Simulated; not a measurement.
Input of the run:

```
crystal:
  lattice:
    - [1.6600278398, 0.9584175202, 11.4231912717]
    - [-1.6600278398, 0.9584175202, 11.4231912717]
    - [0.0, -1.9168350404, 11.4231912717]
  atoms:
    - { symbol: Zr, position: [0.6302005402, 0.6302005402, 0.6302005402] }
    - { symbol: Zr, position: [0.4573118997, 0.4573118997, 0.4573118997] }
    - { symbol: Zr, position: [0.8762823612, 0.8762823612, 0.8762823612] }
    - { symbol: Zr, position: [0.0379944584, 0.0379944584, 0.0379944584] }
    - { symbol: H, position: [0.5672884703, 0.5672884703, 0.5672884703] }
    - { symbol: H, position: [0.1022910463, 0.1022910463, 0.1022910463] }
    - { symbol: H, position: [0.1907403507, 0.1907403507, 0.1907403507] }
    - { symbol: H, position: [0.8144800804, 0.8144800804, 0.8144800804] }
    - { symbol: H, position: [0.938006538, 0.938006538, 0.938006538] }
    - { symbol: H, position: [0.3966339398, 0.3966339398, 0.3966339398] }
basis:
  ecutwfc: 420
kpoints:
  mp_grid: { grid: [12, 12, 12] }
  band_path:
    path:
      - [[0.0, 0.0, 0.0], [-0.5, -0.5, -0.5], [-0.5, -0.17135959, -0.82864041]]
      - [[-0.17135959, 0.17135959, -0.5], [0.0, 0.0, -0.5], [0.0, 0.0, 0.0], [0.0, 0.33567979, -0.33567979]]
      - [[-0.33567979, 0.0, -0.66432021], [-0.5, 0.0, -0.5], [0.0, 0.0, 0.0]]
    npoints: 14
hamiltonian:
  xc: pbe
scf:
  occupations: { method: gaussian, width: 0.1 }
  n_extra_bands: 25
output:
  forces: true
  stress: true
  eigenvalues: true
  populations: true
  dos: { projected: true, de: 0.02, nscf_kmesh: { grid: [15, 15, 15] } }
  bader: true
  write_density: true
  write_potential: true
  elf: true
  volumetric_format: npy
```

Command:
```bash
dft run input.yaml --threads 1 --pin off --max-ram 2560MiB --backend cpu --events-out ev --progress --plain --runs-dir out
```

What does the calculation give for the electronic structure? The path is Γ–T–H2|H0–L–Γ–S0|S2–F–Γ.

A metal: bands cross the Fermi level along this path. Bands cross the Fermi level on every line of the path. At F the nearest levels lie 0.35 eV below and 0.47 eV above the Fermi level. The density of states at the Fermi level is about 3.4 per eV and cell (mean within 0.25 eV), or 0.34 per atom.

The structure is an invented one, so it need not be a known or stable phase.

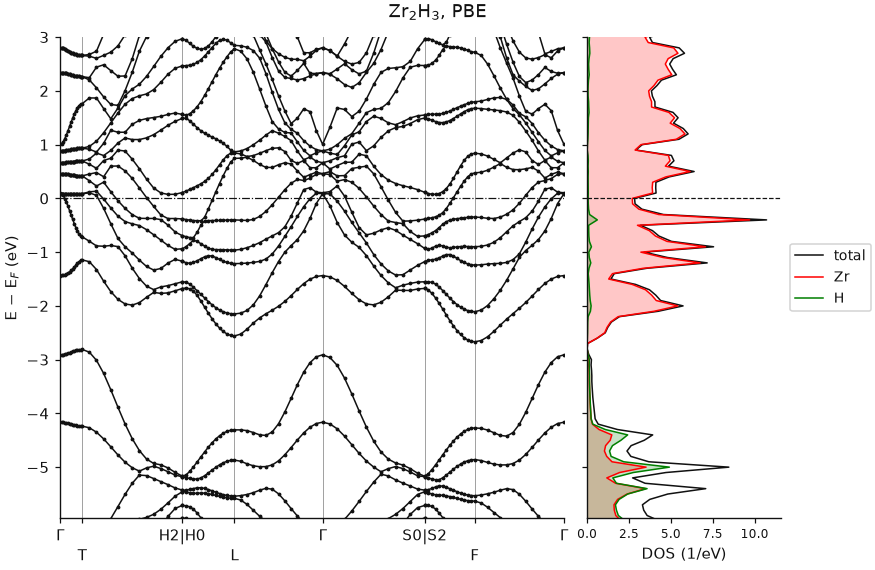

Band structure and density of states. Energies are counted from the Fermi level. The partial curves are projected on Löwdin-orthogonalised atomic shells.

Time and hardware: the PBE single point behind this (10 atoms in its input) needed 5.1 min of wall time on one thread of Intel Xeon Platinum 8488C (Sapphire Rapids), with a peak memory of 1.4 GiB. The host was shared, and the program was a development build.
